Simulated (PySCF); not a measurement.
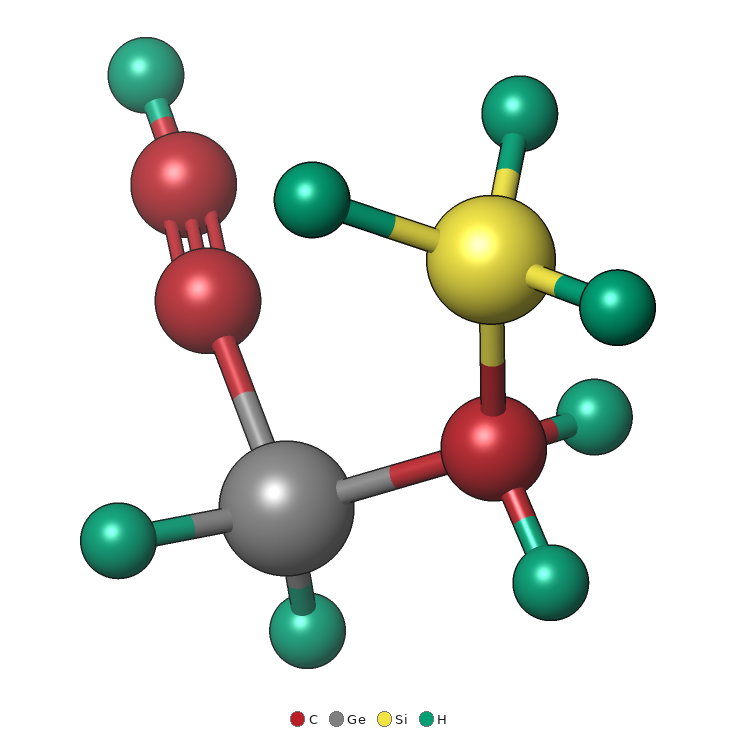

Geometry: a frame of a GFN2-xTB molecular-dynamics simulation, not a minimum. Properties computed with PBE0/pcSseg-1, gas phase (PySCF 2.14.0).

Predict the main results.

The species is C₃H₈GeSi (`C#[C][GeH2][CH2][SiH3]`).
- dipole moment: 2.01 D
- HOMO energy (Kohn–Sham orbital): −7.66 eV
- LUMO energy (Kohn–Sham orbital): 0.01 eV
- HOMO–LUMO gap: 7.66 eV

Run time: the PBE0/pcSseg-1 NMR shielding run behind this (13 atoms in its input) needed 51 s (wall time) on one thread (processor not recorded).
